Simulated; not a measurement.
# LiS2: one candidate of a structure search

Aim: relax a trial structure of LiS2 and see where it ends.

Program: an electronic-structure code. Level of theory: DFT PBE+D3(BJ), scalar-relativistic, plane waves, PAW. These are calculated values, not measurements.

### 1 The starting structure

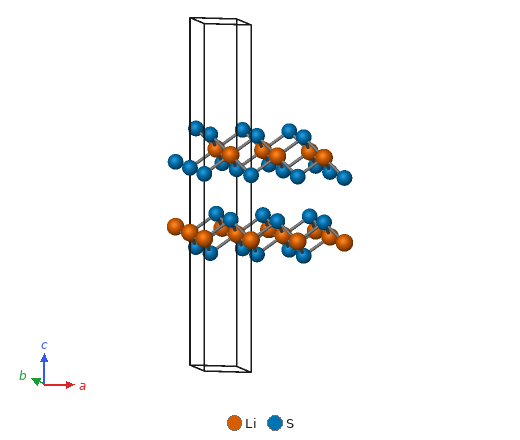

Start, viewed slightly off an axis; lithium orange, sulfur blue. 3×2×1 cells are drawn. Atoms on the faces are drawn again on the opposite ones.

Structure file:

```cif
data_structure
_symmetry_space_group_name_H-M 'P-3m1'
_symmetry_Int_Tables_number 164
_cell_length_a 3.0014
_cell_length_b 3.0014
_cell_length_c 22.0000
_cell_angle_alpha 90.000
_cell_angle_beta 90.000
_cell_angle_gamma 120.000
_cell_volume 171.63
loop_
_atom_site_label
_atom_site_type_symbol
_atom_site_symmetry_multiplicity
_atom_site_Wyckoff_symbol
_atom_site_fract_x
_atom_site_fract_y
_atom_site_fract_z
_atom_site_occupancy
Li1 Li 2 d 0.66667 0.33333 0.38089 1
S1 S 2 c 0.00000 0.00000 0.32928 1
S2 S 2 d 0.33333 0.66667 0.43250 1
```

The cell is invented: sheets of the M2X type as a bilayer. Lengths come from tabulated atomic sizes and are only a guess.

It is a sheet, periodic along a and b, with vacuum along c; volumes and pressures of the box carry no meaning, and space groups named for it are those of the box.

### 2 Probe: one point on a coarse mesh

The input, input.yaml:

```yaml
crystal:
  lattice:
    - [3.00135593, 0.0, 0.0]
    - [-1.50067797, 2.59925048, 0.0]
    - [0.0, 0.0, 22.0]
  atoms:
    - { symbol: Li, position: [0.0, 0.0, 0.38089176] }
    - { symbol: Li, position: [0.66666667, 0.33333333, 0.61910824] }
    - { symbol: S, position: [0.33333333, 0.66666667, 0.32928351] }
    - { symbol: S, position: [0.66666667, 0.33333333, 0.4325] }
    - { symbol: S, position: [0.0, 0.0, 0.5675] }
    - { symbol: S, position: [0.33333333, 0.66666667, 0.67071649] }
  periodic: [true, true, false]
basis:
  ecutwfc: 420
kpoints:
  mp_grid: { grid: [6, 6, 1] }
hamiltonian:
  xc: pbe
  dispersion: d3bj
scf:
  occupations: { method: gaussian, width: 0.1 }
  lower_state_search: "off"
output:
  forces: true
  stress: true
  eigenvalues: true
```

Run with:

```
$ dft run input.yaml --threads 1 --pin off --max-ram 2048MiB --backend cpu --events-out ev --progress --plain --runs-dir out
```

The log of the run, cut to the lines that bear on the results:

```text
[...]
SCF converged after 9 iterations
an eigenvalue changed by more than its tolerance at an iteration that met the thresholds in force, so the SCF went on 1 time: the last check found none over its tolerance
Free energy (F): -4014.642073 eV
[...]
E sigma→0 (E₀):  -4014.626681 eV
Entropy (-TS):   -0.030784 eV (-5.131 meV/atom)
Fermi energy:    -5.934841 eV
[...]
--- Forces (eV/Å), atoms counted from 1 ---
  atom   1  Li     0.00000000    -0.00000000     0.12231621
  atom   2  Li    -0.00000000     0.00000000    -0.12231621
  atom   3  S     -0.00000000     0.00000000    -2.49803551
  atom   4  S      0.00000000    -0.00000000     2.80460220
  atom   5  S     -0.00000000     0.00000000    -2.80460220
  atom   6  S      0.00000000    -0.00000000     2.49803551
[...]
--- 2D stress c σ (N/m, compression-positive) ---
       23.395668      -0.000000       0.000000
       -0.000000      23.395668       0.000000
        0.000000       0.000000       0.000000
  P = ½ c Tr σ = 23.3957 N/m
--- Band table (eV; the first three rows and the last of 7) ---
  k-point 0: bands = ["-50.0711", "-50.0711", "-20.6971", "-20.5052", "-19.0074", "-18.6798", "-10.8502", "-9.7156", "-6.9181", "-5.4488", "-4.9253", "-4.9253", "-4.8669", "-4.8669", "-4.3224", "-4.3224", "-4.2560", "-4.2560", "-0.4338 (-0.4379°)", "-0.3944", "0.6534"]
[...]
  ° read free of the cell's end (the report's vacuum.weakly_bound_levels)
```

Run time: 5.3 s. Hardware: 1 thread of Arm Neoverse V1, shared host; peak memory 0.47 GiB.

The probe gives largest force 2.80 eV/Å, gap on this mesh none (metal). A guess like this is first relaxed loosely on the coarse mesh.

### 3 A loose first relaxation

Edit input.yaml of step 2 so:

```diff
@@ -27 +27,6 @@
   eigenvalues: true
+relax:
+  adjacent_minimum: "off"
+  f_tol: 0.04
+  max_steps: 70
+  cell: { stress_2d_tol: 0.16 }
```

Run with:

```
$ dft run input.yaml --threads 1 --pin off --max-ram 2048MiB --backend cpu --events-out ev --progress --plain --runs-dir out
```

The log of the run:

```text
Warning: crystal.periodic: the lattice vector that does not repeat stood 0.000° off the slab's normal, 22.000 Å along it as the deck builds it. The run solves the slab on a vector along the normal, 38.823 Å long, with every atom where it was (on the deck's vector they left 14.49 Å outside them, and the widest stretch free of ions among them is 2.97 Å). A fractional position that the run reports is one of the run's cell, which starts as this one, and not of the deck's: it goes into a deck with that cell's vectors. The slab on that cell runs as it stands in a deck that lists each atom with its symbol and moment, types crystal.periodic and leaves out crystal.checkpoint, crystal.saddle_side, crystal.structure_sha256, crystal.space_group, crystal.setting, crystal.reduce_to_primitive, crystal.supercell, crystal.defects and each atom's wyckoff. Where those keys changed the vectors of the plane, lay the indices of each lattice_plane and lattice_line anew on these rows. Along the normal they count this vector already. An outside_sphere can name other atoms there (type this run's as sites). In the order of the run's atom list the slab is: crystal.lattice: [[3.00135593, 0.0, 0.0], [-1.50067797, 2.59925048, 0.0], [0.0, -0.0, 38.82305112]]; position: [0.0, 0.0, 0.21584132308661266]; position: [0.6666666699999999, 0.3333333299999999, 0.3508323247933327]; position: [0.3333333299999999, 0.66666667, 0.18659628779841247]; position: [0.6666666699999999, 0.3333333299999999, 0.24508635270807638]; position: [0.0, 0.0, 0.32158729517186896]; position: [0.3333333299999999, 0.66666667, 0.38007736008153287];
Warning: RAYON_NUM_THREADS=1 ignored (pool sized by the plan → 1); use --threads N
crystal.periodic: the lattice vector that does not repeat stood 0.000° off the slab's normal, 22.000 Å along it as the deck builds it. The run solves the slab on a vector along the normal, 38.823 Å long, with every atom where it was (on the deck's vector they left 14.49 Å outside them, and the widest stretch free of ions among them is 2.97 Å). A fractional position that the run reports is one of the run's cell, which starts as this one, and not of the deck's: it goes into a deck with that cell's vectors. The slab on that cell runs as it stands in a deck that lists each atom with its symbol and moment, types crystal.periodic and leaves out crystal.checkpoint, crystal.saddle_side, crystal.structure_sha256, crystal.space_group, crystal.setting, crystal.reduce_to_primitive, crystal.supercell, crystal.defects and each atom's wyckoff. Where those keys changed the vectors of the plane, lay the indices of each lattice_plane and lattice_line anew on these rows. Along the normal they count this vector already. An outside_sphere can name other atoms there (type this run's as sites). In the order of the run's atom list the slab is: crystal.lattice: [[3.00135593, 0.0, 0.0], [-1.50067797, 2.59925048, 0.0], [0.0, -0.0, 38.82305112]]; position: [0.0, 0.0, 0.21584132308661266]; position: [0.6666666699999999, 0.3333333299999999, 0.3508323247933327]; position: [0.3333333299999999, 0.66666667, 0.18659628779841247]; position: [0.6666666699999999, 0.3333333299999999, 0.24508635270807638]; position: [0.0, 0.0, 0.32158729517186896]; position: [0.3333333299999999, 0.66666667, 0.38007736008153287];
Engine: dft, aarch64-unknown-linux-gnu
Pseudopotentials: kind: paw
Pseudopotential: Li, paw, valence charge 3, recommended cutoff 420 eV (normal), Li.paw
Pseudopotential: S, paw, valence charge 6, recommended cutoff 420 eV (normal), S.paw
Functional definition: PBE
  parameter kappa = 0.804
  parameter beta = 0.06672455060314922
  exchange = pbe_x(kappa = kappa, mu = beta*pi^2/3)
  correlation = pbe_c(beta = beta)
Crystal: 6 atoms, lattice volume = 302.869 Å³
Basis set: ecut = 420 eV, 5745 PW (Γ), exchange–correlation on 48×48×540 points (8 copies of the dense FFT grid, shifted against one another)
Bands: 21, of which v1, the nominal top of the filled ones, is band 15 counted from 1 (14 counted from 0)
Symmetry: 12 space group operations
Space group: P-3m1 (ITA 164), of the structure as read, at distance tolerance 6.7e-5 Å
k-points: 7 of 36
Non-local potential: Li, projectors of the file, l = 0: 3, l = 1: 2, l = 2: 1
Non-local potential: S, projectors of the file, l = 0: 2, l = 1: 2, l = 2: 2
PAW form: soft (Blöchl's): semilocal exchange-correlation on the pseudo side does not see the compensation charge
PAW one-centre angular grid: Li, 110 points (default); XC on 64 Gauss nodes
PAW one-centre angular grid: S, 110 points (default); XC on 64 Gauss nodes
Initial density: superposition of atomic densities (neutral atoms: chi_scale 0, normalization atom), corrected by the library's trained network
Initial wavefunctions: pseudopotential atomic-orbital guess
Functional: x = pbe(κ = 0.804, μ = 0.2195149727645171), c = pbe(β = 0.06672455060314922)
SCF iter   1: F=—  HF=-4014.662167 eV  |F-HF|=—  |Δ(HF+E_count)|=         —  Δρ=6.00e-3  dr2=1.58e-1  ethr=1.77e-3  ⟨swp⟩=15.9  Hψ=1538  notcnv=0
preconditioner: auto → LDOS  [metal: Δε(μ)=0.087 eV  Ē_g=9.623 eV  σ=0.100 eV  W_gap=0.46  n_scr=22 (ndim 8)  ℏωp=10.9 eV  f_vac=0.701  D(μ)=6.00/eV (n_scr^D=22)  β→1.0]
SCF iter   2: F=—  HF=-4014.648329 eV  |F-HF|=—  |Δ(HF+E_count)|=   1.38e-2  Δρ=3.31e-3  dr2=6.92e-2  ethr=5.25e-4  ⟨swp⟩=4.0  Hψ=334  notcnv=0  defer=7
SCF iter   3: F=—  HF=-4014.642180 eV  |F-HF|=—  |Δ(HF+E_count)|=   6.15e-3  Δρ=7.63e-4  dr2=7.37e-3  ethr=2.31e-4  ⟨swp⟩=2.1  Hψ=220  notcnv=0  defer=7
SCF iter   4: F=—  HF=-4014.642093 eV  |F-HF|=—  |Δ(HF+E_count)|=   8.66e-5  Δρ=3.13e-4  dr2=1.30e-3  ethr=2.46e-5  ⟨swp⟩=1.9  Hψ=192  notcnv=0  defer=7
SCF iter   5: F=—  HF=-4014.642049 eV  |F-HF|=—  |Δ(HF+E_count)|=   4.40e-5  Δρ=7.14e-5  dr2=3.50e-5  ethr=4.34e-6  ⟨swp⟩=2.1  Hψ=181  notcnv=0  defer=7
SCF iter   6: F=—  HF=-4014.642072 eV  |F-HF|=—  |Δ(HF+E_count)|=   2.33e-5  Δρ=1.95e-5  dr2=1.32e-6  ethr=1.17e-7  ⟨swp⟩=3.1  Hψ=316  notcnv=0  defer=6
SCF iter   7: F=—  HF=-4014.642073 eV  |F-HF|=—  |Δ(HF+E_count)|=   8.15e-7  Δρ=5.79e-6  dr2=2.52e-7  ethr=4.40e-9  ⟨swp⟩=3.1  Hψ=310  notcnv=0  defer=6
iter 8 did not close the SCF: its close was put off until two iterations running show no level that it waits for move by more than its bar (scf_convergence_deferred on its scf_iter line)
SCF iter   8: F=-4014.642073 eV  HF=-4014.642073 eV  |F-HF|=1.11e-7  |Δ(HF+E_count)|=   8.02e-9  Δρ=1.99e-6  dr2=1.87e-8  ethr=3.33e-10  ⟨swp⟩=14.7  Hψ=1041  notcnv=0
SCF iter   9: F=-4014.642073 eV  HF=-4014.642073 eV  |F-HF|=1.58e-8  |Δ(HF+E_count)|=   1.06e-7  Δρ=6.66e-7  dr2=2.10e-9  ethr=6.24e-11  ⟨swp⟩=5.6  Hψ=572  notcnv=0
SCF 1 converged in 9 iterations: F = -4014.642073 eV  dr2 = 2.10e-9
relax step   1: F+E_penalty+E_count = -4014.64207341 eV  Δ(F+E_penalty+E_count) = +0.000e0 eV  max|allowed force component| = 2.805e0 eV/Å  Δτ_max = 0.0000 Å  P = +23.396 N/m  Ω = 302.869 Å³  fix = [c, alpha, beta]  reactions: c +0.000 N/m  (9 SCF iters, dr2 threshold 1.00e-7 eV, accepted)
Crystal: 6 atoms, lattice volume = 311.570 Å³
Basis set: ecut = 420 eV, 6045 PW (Γ), exchange–correlation on 48×48×540 points (8 copies of the dense FFT grid, shifted against one another)
Initial density: handed on by an earlier stage of this run
Initial wavefunctions: those handed on with the density
SCF iter   1: F=—  HF=-4016.042457 eV  |F-HF|=—  |Δ(HF+E_count)|=         —  Δρ=8.85e-3  dr2=1.07e0  ethr=3.10e-3  ⟨swp⟩=10.7  Hψ=944  notcnv=0
preconditioner: auto → LDOS  [metal: Δε(μ)=0.066 eV  Ē_g=9.365 eV  σ=0.100 eV  W_gap=0.35  n_scr=22 (ndim 8)  ℏωp=10.7 eV  f_vac=0.705  D(μ)=5.89/eV (n_scr^D=22)  β→1.0]
SCF iter   2: F=—  HF=-4015.985611 eV  |F-HF|=—  |Δ(HF+E_count)|=   5.68e-2  Δρ=7.61e-3  dr2=4.37e-1  ethr=3.10e-3  ⟨swp⟩=2.3  Hψ=304  notcnv=0  defer=9
SCF iter   3: F=—  HF=-4015.947510 eV  |F-HF|=—  |Δ(HF+E_count)|=   3.81e-2  Δρ=1.22e-3  dr2=1.75e-2  ethr=1.46e-3  ⟨swp⟩=1.9  Hψ=177  notcnv=0  defer=9
SCF iter   4: F=—  HF=-4015.949623 eV  |F-HF|=—  |Δ(HF+E_count)|=   2.11e-3  Δρ=6.79e-4  dr2=4.98e-3  ethr=5.84e-5  ⟨swp⟩=3.1  Hψ=264  notcnv=0  defer=9
SCF iter   5: F=—  HF=-4015.948652 eV  |F-HF|=—  |Δ(HF+E_count)|=   9.71e-4  Δρ=2.13e-4  dr2=3.62e-4  ethr=1.66e-5  ⟨swp⟩=2.6  Hψ=212  notcnv=0  defer=9
SCF iter   6: F=—  HF=-4015.948569 eV  |F-HF|=—  |Δ(HF+E_count)|=   8.36e-5  Δρ=1.31e-4  dr2=1.56e-4  ethr=1.21e-6  ⟨swp⟩=3.0  Hψ=271  notcnv=0  defer=9
SCF iter   7: F=—  HF=-4015.948555 eV  |F-HF|=—  |Δ(HF+E_count)|=   1.36e-5  Δρ=3.93e-5  dr2=1.88e-5  ethr=5.21e-7  ⟨swp⟩=1.9  Hψ=197  notcnv=0  defer=9
SCF iter   8: F=—  HF=-4015.948555 eV  |F-HF|=—  |Δ(HF+E_count)|=   1.63e-7  Δρ=4.51e-6  dr2=6.97e-7  ethr=6.27e-8  ⟨swp⟩=2.1  Hψ=202  notcnv=0  defer=9
SCF iter   9: F=-4015.948555 eV  HF=-4015.948555 eV  |F-HF|=3.37e-8  |Δ(HF+E_count)|=   1.84e-7  Δρ=2.95e-6  dr2=5.79e-8  ethr=2.00e-9  ⟨swp⟩=14.7  Hψ=962  notcnv=0
SCF 2 converged in 9 iterations: F = -4015.948555 eV  dr2 = 5.79e-8
relax step   2: F+E_penalty+E_count = -4015.94855504 eV  Δ(F+E_penalty+E_count) = -1.306e0 eV  max|allowed force component| = 2.483e0 eV/Å  Δτ_max = 0.1942 Å  P = +11.529 N/m  Ω = 311.570 Å³  energy of the carried Pulay correction = -8.980e-5 eV  fix = [c, alpha, beta]  reactions: c +0.000 N/m  (9 SCF iters, dr2 threshold 6.00e-7 eV, accepted)
Crystal: 6 atoms, lattice volume = 313.839 Å³
Basis set: ecut = 420 eV, 6069 PW (Γ), exchange–correlation on 48×48×540 points (8 copies of the dense FFT grid, shifted against one another)
iter 1 solved again at ethr=1.79e-3 eV; its pass at ethr=3.10e-3 eV (dr2=5.36e-1 eV) is discarded
SCF iter   1: F=—  HF=-4017.243337 eV  |F-HF|=—  |Δ(HF+E_count)|=         —  Δρ=5.93e-3  dr2=4.13e-1  ethr=1.79e-3  ⟨swp⟩=1.9  Hψ=1245  notcnv=0
preconditioner: auto → LDOS  [insulator: Δε(μ)=0.227 eV  Ē_g=9.319 eV  σ=0.100 eV  W_gap=0.89  n_scr=22 (ndim 8)  ℏωp=10.7 eV  f_vac=0.697  D(μ)=1.71/eV (n_scr^D=12)  ε∞_Penn≈2.3  β→1.0]
SCF iter   2: F=—  HF=-4017.284992 eV  |F-HF|=—  |Δ(HF+E_count)|=   4.17e-2  Δρ=8.62e-3  dr2=2.76e0  ethr=1.38e-3  ⟨swp⟩=3.7  Hψ=405  notcnv=0  defer=4  recentre
SCF iter   3: F=—  HF=-4017.197465 eV  |F-HF|=—  |Δ(HF+E_count)|=   8.75e-2  Δρ=1.80e-3  dr2=3.50e-2  ethr=1.38e-3  ⟨swp⟩=2.9  Hψ=281  notcnv=0  defer=7
SCF iter   4: F=—  HF=-4017.192359 eV  |F-HF|=—  |Δ(HF+E_count)|=   5.11e-3  Δρ=3.12e-4  dr2=3.86e-4  ethr=1.17e-4  ⟨swp⟩=2.3  Hψ=243  notcnv=0  defer=8
SCF iter   5: F=—  HF=-4017.192609 eV  |F-HF|=—  |Δ(HF+E_count)|=   2.50e-4  Δρ=9.39e-5  dr2=4.67e-5  ethr=1.29e-6  ⟨swp⟩=3.4  Hψ=313  notcnv=0  defer=8
SCF iter   6: F=—  HF=-4017.192613 eV  |F-HF|=—  |Δ(HF+E_count)|=   4.16e-6  Δρ=2.32e-5  dr2=2.70e-6  ethr=1.56e-7  ⟨swp⟩=3.0  Hψ=245  notcnv=0  defer=8
SCF iter   7: F=-4017.192612 eV  HF=-4017.192612 eV  |F-HF|=3.35e-7  |Δ(HF+E_count)|=   2.94e-7  Δρ=7.75e-6  dr2=4.71e-7  ethr=2.00e-9  ⟨swp⟩=14.7  Hψ=1137  notcnv=0
SCF 3 converged in 7 iterations: F = -4017.192612 eV  dr2 = 4.71e-7
relax step   3: F+E_penalty+E_count = -4017.19261209 eV  Δ(F+E_penalty+E_count) = -1.244e0 eV  max|allowed force component| = 1.770e0 eV/Å  Δτ_max = 0.1949 Å  P = +2.062 N/m  Ω = 313.839 Å³  energy of the carried Pulay correction = -1.128e-4 eV  fix = [c, alpha, beta]  reactions: c +0.000 N/m  (7 SCF iters, dr2 threshold 6.00e-7 eV, accepted)
[... 14 lines left out ...]
relax step   4: F+E_penalty+E_count = -4018.16393768 eV  Δ(F+E_penalty+E_count) = -9.713e-1 eV  max|allowed force component| = 1.128e0 eV/Å  Δτ_max = 0.1982 Å  P = +0.138 N/m  Ω = 309.767 Å³  energy of the carried Pulay correction = -7.141e-5 eV  fix = [c, alpha, beta]  reactions: c +0.000 N/m  (10 SCF iters, dr2 threshold 6.00e-7 eV, accepted)
[... 15 lines left out ...]
relax step   5: F+E_penalty+E_count = -4018.05523247 eV  Δ(F+E_penalty+E_count) = +1.087e-1 eV  max|allowed force component| = 2.818e0 eV/Å  Δτ_max = 0.1923 Å  P = +1.295 N/m  Ω = 305.932 Å³  energy of the carried Pulay correction = -3.191e-5 eV  fix = [c, alpha, beta]  (11 SCF iters, dr2 threshold 6.00e-7 eV, rejected (line search))
[... 16 lines left out ...]
relax step   6: F+E_penalty+E_count = -4018.34910017 eV  Δ(F+E_penalty+E_count) = -1.852e-1 eV  max|allowed force component| = 4.797e-1 eV/Å  Δτ_max = 0.0925 Å  P = -1.075 N/m  Ω = 309.303 Å³  energy of the carried Pulay correction = -6.666e-5 eV  fix = [c, alpha, beta]  reactions: c -0.000 N/m  (12 SCF iters, accepted)
[... 12 lines left out ...]
relax step   7: F+E_penalty+E_count = -4018.45905280 eV  Δ(F+E_penalty+E_count) = -1.100e-1 eV  max|allowed force component| = 3.246e-1 eV/Å  Δτ_max = 0.0971 Å  P = -1.608 N/m  Ω = 307.456 Å³  energy of the carried Pulay correction = -4.766e-5 eV  fix = [c, alpha, beta]  reactions: c -0.000 N/m  (7 SCF iters, dr2 threshold 6.00e-7 eV, accepted)
Crystal: 6 atoms, lattice volume = 301.460 Å³
Basis set: ecut = 420 eV, 5697 PW (Γ), exchange–correlation on 48×48×540 points (8 copies of the dense FFT grid, shifted against one another)
iter 1 solved again at ethr=1.93e-3 eV; its pass at ethr=3.10e-3 eV (dr2=5.79e-1 eV) is discarded
SCF iter   1: F=—  HF=-4018.600709 eV  |F-HF|=—  |Δ(HF+E_count)|=         —  Δρ=6.72e-3  dr2=5.53e-1  ethr=1.93e-3  ⟨swp⟩=1.6  Hψ=1206  notcnv=0
preconditioner: auto → LDOS  [metal: Δε(μ)=0.061 eV  Ē_g=9.408 eV  σ=0.100 eV  W_gap=0.32  n_scr=22 (ndim 8)  ℏωp=10.9 eV  f_vac=0.670  D(μ)=7.76/eV (n_scr^D=26)  β→1.0]
SCF iter   2: F=—  HF=-4018.571498 eV  |F-HF|=—  |Δ(HF+E_count)|=   2.92e-2  Δρ=2.35e-3  dr2=4.26e-2  ethr=1.84e-3  ⟨swp⟩=2.7  Hψ=249  notcnv=0
SCF iter   3: F=—  HF=-4018.566334 eV  |F-HF|=—  |Δ(HF+E_count)|=   5.16e-3  Δρ=1.32e-3  dr2=8.28e-3  ethr=1.42e-4  ⟨swp⟩=3.3  Hψ=314  notcnv=0
SCF iter   4: F=—  HF=-4018.564247 eV  |F-HF|=—  |Δ(HF+E_count)|=   2.09e-3  Δρ=4.29e-4  dr2=1.74e-3  ethr=2.76e-5  ⟨swp⟩=2.3  Hψ=251  notcnv=0  defer=1
SCF iter   5: F=—  HF=-4018.564382 eV  |F-HF|=—  |Δ(HF+E_count)|=   1.34e-4  Δρ=1.72e-4  dr2=3.42e-4  ethr=5.81e-6  ⟨swp⟩=3.0  Hψ=264  notcnv=0  defer=1
SCF iter   6: F=—  HF=-4018.564384 eV  |F-HF|=—  |Δ(HF+E_count)|=   1.88e-6  Δρ=3.59e-5  dr2=3.36e-6  ethr=1.14e-6  ⟨swp⟩=2.4  Hψ=214  notcnv=0  defer=1
SCF iter   7: F=-4018.564388 eV  HF=-4018.564389 eV  |F-HF|=1.06e-7  |Δ(HF+E_count)|=   4.95e-6  Δρ=9.38e-6  dr2=3.85e-7  ethr=2.00e-9  ⟨swp⟩=15.0  Hψ=1099  notcnv=0
SCF 8 converged in 7 iterations: F = -4018.564388 eV  dr2 = 3.85e-7
relax step   8: F+E_penalty+E_count = -4018.56438845 eV  Δ(F+E_penalty+E_count) = -1.053e-1 eV  max|allowed force component| = 1.271e-1 eV/Å  Δτ_max = 0.1470 Å  P = -1.225 N/m  Ω = 301.460 Å³  energy of the carried Pulay correction = +1.479e-5 eV  fix = [c, alpha, beta]  reactions: c -0.000 N/m  (7 SCF iters, dr2 threshold 6.00e-7 eV, accepted)
Step failed. What follows is not a result of the run: it is the report of the last solve that finished, which converged after 7 SCF iterations.
Free energy (F): -4018.564388 eV
Harris-Foulkes:  -4018.564389 eV  (|F-HF|=1.06e-7)
Internal energy: -4018.534347 eV  (E = F + TS)
E sigma→0 (E₀):  -4018.549368 eV
Entropy (-TS):   -0.030042 eV (-5.007 meV/atom)
Fermi energy:    -6.429107 eV
--- Per-component energies (eV) ---
  E_band       = -527.367088
  E_kinetic    = 467.678129
  E_local      = -64866.145526  (includes V_loc(G=0)·N_el)
  E_nonlocal   = 50.077031
  E_hartree    = 32120.564751
  E_xc         = -407.959184
  E_vxc        = -374.998829  (∫ρ·V_xc dr)
  E_paw        = -2442.825880  (= ΣΔE_a)
  E_vpaw       = -45.119091  (= ΣTr[D̂ρ^β])
  E_aug_tail   = 0.000038  (compensation charges beyond the density's cutoff)
  E_ewald      = 31061.808143
  E_disp       = -1.731850  (pairwise vdW)
  E_smearing   = -0.030042  (= −TS)
  E_closure    = 0.000000  (closes the sum)
  Σ components = -4018.564388   (vs F -4018.564388, Δ=0.00e0)
--- Forces (eV/Å), atoms counted from 1 ---
  atom   1  Li     0.00000000     0.00000000    -0.09770401
  atom   2  Li    -0.00000000    -0.00000000     0.09770401
  atom   3  S      0.00000000     0.00000000    -0.12706541
  atom   4  S     -0.00000000     0.00000000    -0.01136361
  atom   5  S      0.00000000    -0.00000000     0.01136361
  atom   6  S     -0.00000000    -0.00000000     0.12706541
  max |Σ_I F_I| component: 8.10e-18 eV/Å
--- 2D stress c σ (N/m, compression-positive) ---
       -1.231254       0.000000      -0.000000
       -0.000000      -1.231254       0.000000
       -0.000000       0.000000      -0.000000
  P = ½ c Tr σ = -1.2313 N/m
--- Band table (eV; the first three rows and the last of 7) ---
  k-point 0: bands = ["-51.5392", "-51.5392", "-23.6117", "-19.9564", "-19.9403", "-19.0290", "-12.2356", "-9.6990", "-9.3794", "-6.9198", "-6.9198", "-5.6651", "-4.7028", "-4.7028", "-4.3796", "-4.3796", "-4.3766", "-4.3766", "-1.1237", "-0.9084", "-0.1809"]
  k-point 1: bands = ["-51.5348", "-51.5348", "-23.1156", "-19.5348", "-19.5161", "-18.6784", "-11.8872", "-9.8335", "-9.2519", "-9.0218", "-7.7494", "-6.4873", "-6.4419", "-6.2368", "-4.9943", "-4.9461", "-4.9055", "-4.6613", "-0.7911", "-0.4539", "0.2912"]
  k-point 2: bands = ["-51.5258", "-51.5258", "-21.7164", "-18.4603", "-18.4193", "-18.0564", "-12.9385", "-11.3814", "-9.6771", "-9.6224", "-8.8798", "-8.8249", "-8.3032", "-7.9138", "-5.7767", "-5.7371", "-5.6776", "-5.1048", "-1.6265", "-0.7229", "0.4270"]
  k-point 6: bands = ["-51.5190", "-51.5190", "-19.0690", "-19.0690", "-17.2304", "-17.2299", "-13.0183", "-12.0687", "-12.0687", "-9.8555", "-9.8555", "-9.8398", "-9.8398", "-9.1051", "-7.4748", "-7.1926", "-6.5362", "-6.5362", "-1.2363", "-0.1552", "-0.1552"]
  the weakly bound empty levels are not read free of the cell's end (walk_step)
End of that report.
Error: this geometry's ions and any external_charges that add to its thickness leave 10.41 Å inside the cut of a slab, less than keeps its energies, forces and levels apart from the length of the vector that does not repeat. The run stands on 38.8 Å: of a walk, start a new run from the last geometry that it wrote, on the cell written with it and without its state (checkpoint.read): that run sets the vector longer where half of it is under 11.4 Å longer than that thickness; else type it 41.9 Å high, and each fraction along it times the written length over the new; of a band, list its images (neb.initial_path)
```

It took 39 s on 1 thread of Arm Neoverse V1, shared host; peak memory 0.47 GiB.

The run ended with an error.

(Part 1 of 2 ends here.)
